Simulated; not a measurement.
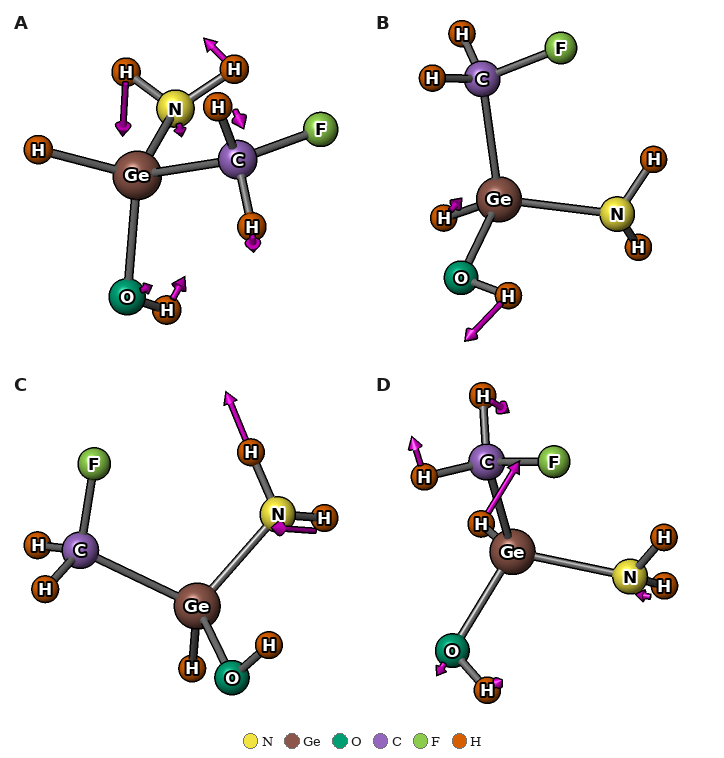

4 normal modes of one molecule or complex, as arrows. Harmonic vibrations computed with RKS PBE0-D4/def2-TZVP at a stationary point of the same level.

Match the panels to the wavenumbers 213 cm⁻¹, 732 cm⁻¹, 938 cm⁻¹, 3689 cm⁻¹.

Answer. A: 213 cm⁻¹
B: 938 cm⁻¹, Ge–O–H bending
C: 3689 cm⁻¹, out-of-phase stretching of 2 N–H bonds
D: 732 cm⁻¹

The PBE0-D4/def2-TZVP vibrational analysis behind this (11 atoms in its input) took 3.1 min of wall time on 4 threads of Arm Neoverse V2. The host was shared with other jobs. The program was a development build.
